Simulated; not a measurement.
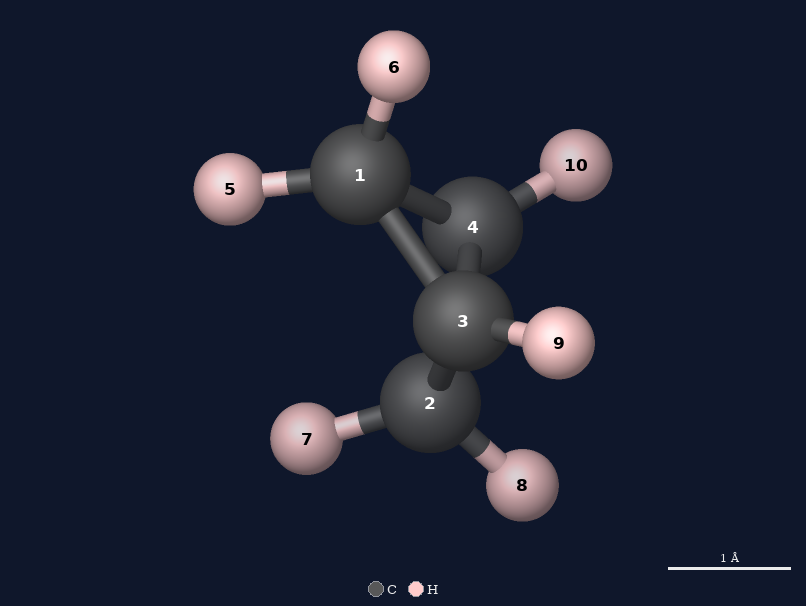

Source: calculation with the program.

Charge 0, triplet. Geometry: a fixed input geometry, not necessarily a minimum.

> What is the dihedral angle C3–C1–C4–C2?

48° in size, that is gauche.

The spin state was imposed, and no run here compares it with a lower spin, which may lie lower.
